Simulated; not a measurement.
# Rb2PCl4 (element-swapped structure): how the settings move a single-point run, part 2 of 2

Question: which choices in the input matter for Rb2PCl4 (element-swapped structure)?

Reference level DFT PBE, plane waves, PAW, scalar-relativistic, no spin polarisation. The steps go on from the part before.

## Step 6: Changing settings: dispersion d4

File input.yaml:

```yaml
crystal:
  lattice:
    - [0.0, 5.141948, 0.0]
    - [5.141948, 0.0, 0.0]
    - [2.570974, 2.570974, -7.884421]
  atoms:
    - { symbol: Rb, position: [0.362, 0.362, 0.276] }
    - { symbol: Rb, position: [0.638, 0.638, 0.724] }
    - { symbol: P, position: [0.0, 0.0, 0.0] }
    - { symbol: Cl, position: [0.6544, 0.1544, 0.6912] }
    - { symbol: Cl, position: [0.1544, 0.6544, 0.6912] }
    - { symbol: Cl, position: [0.3456, 0.8456, 0.3088] }
    - { symbol: Cl, position: [0.8456, 0.3456, 0.3088] }
  symmetry: { tolerance: 0.0003 }
kpoints:
  mp_grid: { grid: [4, 4, 4], shift: [0, 0, 0] }
magnetization:
  spin_polarized: false
scf:
  occupations: { method: fermi_dirac }
hamiltonian:
  pseudopotentials: { kind: paw }
  xc: pbe
  dispersion: d4
basis:
  ecutwfc: 420
output:
  forces: true
  stress: true
  eigenvalues: true
```

Run with:

```sh
> dft run input.yaml --threads 1 --pin off --max-ram 2560MiB --backend cpu --events-out ev --progress --plain --runs-dir out
```

Log:

```text
Warning: RAYON_NUM_THREADS=1 ignored (pool sized by the plan → 1); use --threads N
Engine: dft, x86_64-unknown-linux-gnu
Pseudopotentials: kind: paw
Pseudopotential: Rb, paw, valence charge 9, recommended cutoff 420 eV (normal), Rb.paw
Pseudopotential: P, paw, valence charge 5, recommended cutoff 420 eV (normal), P.paw
Pseudopotential: Cl, paw, valence charge 7, recommended cutoff 420 eV (normal), Cl.paw
Functional definition: PBE
  parameter kappa = 0.804
  parameter beta = 0.06672455060314922
  exchange = pbe_x(kappa = kappa, mu = beta*pi^2/3)
  correlation = pbe_c(beta = beta)
Crystal: 7 atoms, lattice volume = 208.461 Å³
Basis set: ecut = 420 eV, 4083 PW (Γ), exchange–correlation on 72×72×120 points (8 copies of the dense FFT grid, shifted against one another)
Bands: 33, of which v1, the nominal top of the filled ones, is band 26 counted from 1 (25 counted from 0)
Symmetry: 16 space group operations
Space group: I4/mmm (ITA 139), of the structure as read, at distance tolerance 1.8e-3 Å
k-points: 13 of 64
Non-local potential: Rb, projectors of the file, l = 0: 3, l = 1: 2, l = 2: 2
Non-local potential: P, projectors of the file, l = 0: 2, l = 1: 2, l = 2: 2
Non-local potential: Cl, projectors of the file, l = 0: 2, l = 1: 2, l = 2: 2
PAW form: soft (Blöchl's): semilocal exchange-correlation on the pseudo side does not see the compensation charge
PAW one-centre angular grid: Rb, 110 points (default); XC on 64 Gauss nodes
PAW one-centre angular grid: P, 110 points (default); XC on 64 Gauss nodes
PAW one-centre angular grid: Cl, 110 points (default); XC on 64 Gauss nodes
Initial density: superposition of atomic densities (neutral atoms: chi_scale 0, normalization atom), corrected by the library's trained network
Initial wavefunctions: pseudopotential atomic-orbital guess
Functional: x = pbe(κ = 0.804, μ = 0.2195149727645171), c = pbe(β = 0.06672455060314922)
SCF iter   1: F=—  HF=-11607.843398 eV  |F-HF|=—  |Δ(HF+E_count)|=         —  Δρ=5.34e-3  dr2=8.97e-2  ethr=1.77e-3  ⟨swp⟩=9.7  Hψ=2393  notcnv=0  defer=5
preconditioner: auto → LDOS  [metal: Δε(μ)=0.017 eV  Ē_g=10.548 eV  σ=0.100 eV  W_gap=0.04  n_scr=32 (ndim 8)  ℏωp=17.6 eV  f_vac=0.088  D(μ)=11.71/eV (n_scr^D=120)  β→1.0]
SCF iter   2: F=—  HF=-11607.832441 eV  |F-HF|=—  |Δ(HF+E_count)|=   1.10e-2  Δρ=3.71e-3  dr2=7.14e-2  ethr=1.76e-4  ⟨swp⟩=2.0  Hψ=843  notcnv=0  defer=8
SCF iter   3: F=—  HF=-11607.829510 eV  |F-HF|=—  |Δ(HF+E_count)|=   2.93e-3  Δρ=1.23e-3  dr2=1.03e-2  ethr=1.40e-4  ⟨swp⟩=1.0  Hψ=416  notcnv=0  defer=8
SCF iter   4: F=—  HF=-11607.828765 eV  |F-HF|=—  |Δ(HF+E_count)|=   7.45e-4  Δρ=4.85e-4  dr2=1.16e-3  ethr=2.02e-5  ⟨swp⟩=1.0  Hψ=416  notcnv=0  defer=9
SCF iter   5: F=—  HF=-11607.828595 eV  |F-HF|=—  |Δ(HF+E_count)|=   1.71e-4  Δρ=2.19e-4  dr2=1.55e-4  ethr=2.27e-6  ⟨swp⟩=2.2  Hψ=655  notcnv=0  defer=9
SCF iter   6: F=—  HF=-11607.828558 eV  |F-HF|=—  |Δ(HF+E_count)|=   3.68e-5  Δρ=7.17e-5  dr2=1.58e-5  ethr=3.04e-7  ⟨swp⟩=2.2  Hψ=674  notcnv=0  defer=9
SCF iter   7: F=—  HF=-11607.828571 eV  |F-HF|=—  |Δ(HF+E_count)|=   1.30e-5  Δρ=1.77e-5  dr2=1.31e-6  ethr=3.10e-8  ⟨swp⟩=2.4  Hψ=783  notcnv=0  defer=9
SCF iter   8: F=—  HF=-11607.828571 eV  |F-HF|=—  |Δ(HF+E_count)|=   2.37e-7  Δρ=7.10e-6  dr2=2.94e-7  ethr=2.58e-9  ⟨swp⟩=2.1  Hψ=679  notcnv=0  defer=9
SCF iter   9: F=-11607.828571 eV  HF=-11607.828571 eV  |F-HF|=2.05e-9  |Δ(HF+E_count)|=   1.34e-8  Δρ=1.56e-6  dr2=7.97e-9  ethr=1.96e-10  ⟨swp⟩=11.8  Hψ=2113  notcnv=0
SCF 1 converged in 9 iterations: F = -11607.828571 eV  dr2 = 7.97e-9
SCF converged after 9 iterations
Free energy (F): -11607.828571 eV
Harris-Foulkes:  -11607.828571 eV  (|F-HF|=2.05e-9)
Internal energy: -11607.463992 eV  (E = F + TS)
E sigma→0 (E₀):  -11607.646282 eV
Entropy (-TS):   -0.364579 eV (-52.083 meV/atom)
Fermi energy:    2.489600 eV
--- Per-component energies (eV) ---
  E_band       = -243.759926
  E_kinetic    = 1111.626587
  E_local      = -2464.486959  (includes V_loc(G=0)·N_el)
  E_nonlocal   = 498.508940
  E_hartree    = 751.452787
  E_xc         = -752.084701
  E_vxc        = -823.847676  (∫ρ·V_xc dr)
  E_paw        = -8442.270542  (= ΣΔE_a)
  E_vpaw       = -68.467805  (= ΣTr[D̂ρ^β])
  E_aug_tail   = 0.000366  (compensation charges beyond the density's cutoff)
  E_ewald      = -2309.084251
  E_disp       = -1.126220  (pairwise vdW)
  E_smearing   = -0.364579  (= −TS)
  E_closure    = -0.000000  (closes the sum)
  Σ components = -11607.828571   (vs F -11607.828571, Δ=0.00e0)
--- Forces (eV/Å), atoms counted from 1 ---
  atom   1  Rb     0.00000000     0.00000000     0.71962248
  atom   2  Rb     0.00000000     0.00000000    -0.71962248
  atom   3  P     -0.00000000     0.00000000     0.00000000
  atom   4  Cl     0.00000000     0.00000000    -0.35355736
  atom   5  Cl     0.00000000     0.00000000    -0.35355736
  atom   6  Cl     0.00000000     0.00000000     0.35355736
  atom   7  Cl     0.00000000     0.00000000     0.35355736
  max |Σ_I F_I| component: 5.42e-20 eV/Å
--- Stress (GPa, compression-positive) ---
       17.598987       0.000000       0.000000
        0.000000      17.598987       0.000000
        0.000000       0.000000      -2.738523
  P = ⅓ Tr σ = 10.8198 GPa (108.198 kbar)
--- Band table (eV; the first three rows and the last of 13) ---
  k-point 0: bands = ["-21.8814", "-21.8698", "-11.4569", "-11.3251", "-11.0627", "-10.9822", "-6.9294", "-6.9294", "-6.9017", "-6.9017", "-6.6891", "-6.0720", "-6.0281", "-0.1179", "0.1108", "0.6630", "0.6630", "0.8016", "0.8016", "1.0648", "1.6140", "2.3458", "2.3458", "2.4098", "2.4098", "2.5756", "2.5756", "2.8090", "7.1510", "8.7697", "9.0717", "9.3454", "9.3454"]
  k-point 1: bands = ["-21.8797", "-21.8715", "-11.4493", "-11.3278", "-11.0729", "-10.9791", "-6.9370", "-6.9370", "-6.8941", "-6.8941", "-6.6690", "-6.0774", "-6.0370", "-0.2252", "0.0562", "0.6253", "0.6253", "0.8567", "0.8567", "1.3006", "1.7031", "2.3483", "2.3483", "2.4056", "2.4056", "2.5441", "2.5441", "2.6147", "7.4130", "8.8582", "8.9948", "9.3546", "9.3546"]
  k-point 2: bands = ["-21.8760", "-21.8752", "-11.4412", "-11.3304", "-11.0834", "-10.9760", "-6.9424", "-6.9424", "-6.8885", "-6.8885", "-6.6478", "-6.0861", "-6.0435", "-0.3128", "0.0064", "0.6003", "0.6003", "0.8999", "0.8999", "1.5864", "1.7882", "2.3477", "2.3477", "2.3558", "2.4053", "2.4053", "2.5114", "2.5114", "7.6724", "9.0439", "9.1861", "9.3038", "9.3731"]
  k-point 12: bands = ["-21.8451", "-21.8398", "-11.8627", "-11.8627", "-11.5321", "-11.5321", "-6.5719", "-6.1532", "-6.0434", "-5.3536", "-5.3536", "-5.2934", "-5.2934", "-0.6677", "-0.3666", "-0.3666", "-0.2567", "0.0845", "0.1808", "0.2461", "0.2527", "1.0947", "1.0947", "1.6248", "1.6380", "2.6600", "2.6600", "2.7331", "8.0190", "9.9193", "10.0319", "10.8028", "10.8028"]
```

Wall time 3.6 s (1 thread of Intel Xeon 6975P-C (Granite Rapids), shared host); peak memory 0.48 GiB.

The energy moves by -160.9 meV/atom, nearly all of it the dispersion term itself (-160.9 meV/atom); that offset belongs to the model and is no gain or loss of stability; the pressure goes from 11.7 to 10.8 GPa.

## Step 7: Comparison

What follows sums up all 2 parts.

| run | ending | energy change | pressure (GPa) | gap (eV) | force (eV/Å) | cycles | time |
| --- | --- | --- | --- | --- | --- | --- | --- |
| reference | converged | 0 | 11.7 | 0.00 | 0.73 | 9 | 3.5 s |
| 1: mp_grid.grid [3, 3, 3], mp_grid.shift [0.5, 0.5, 0.5] | converged | +20.7 meV/atom | 12.4 | 0.00 | 0.97 | 8 | 2.3 s |
| 2: symmetry.detect false, eigensolver.kind davidson, xc_grid 4, basis.precision f64, tolerance left out | converged | 0.0 meV/atom | 11.7 | 0.00 | 0.73 | 9 | 19 s |
| 3: mp_grid.grid [5, 5, 5] | converged | +2.2 meV/atom | 11.7 | 0.00 | 0.75 | 9 | 4.4 s |
| 4: dispersion d4 | converged | -160.9 meV/atom (offset of the dispersion model) | 10.8 | 0.00 | 0.72 | 9 | 3.6 s |

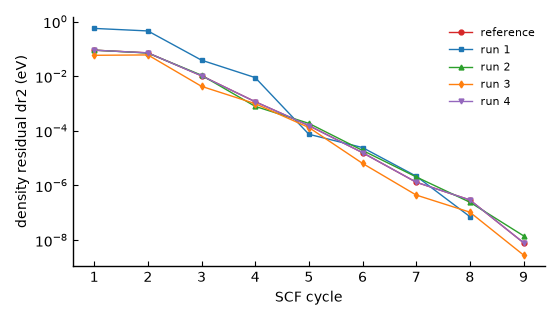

Residual by cycle in the longest SCF loop of each run; runs are numbered as in the table.

**Reading.** Of the converged runs whose energies compare with the reference's, «mp_grid.grid [3, 3, 3], mp_grid.shift [0.5, 0.5, 0.5]» moves the energy most (+20.7 meV/atom). Of the variants the dearest is «symmetry.detect false, eigensolver.kind davidson, xc_grid 4, basis.precision f64, tolerance left out» (19 s), the cheapest «mp_grid.grid [3, 3, 3], mp_grid.shift [0.5, 0.5, 0.5]» (2.3 s), on a shared host.

Caveats on the reference run: it is run without spin, though an odd electron count or open d shells could carry moments; its mesh is coarse for a cell with so small a gap or none; the structure is made up and not relaxed.
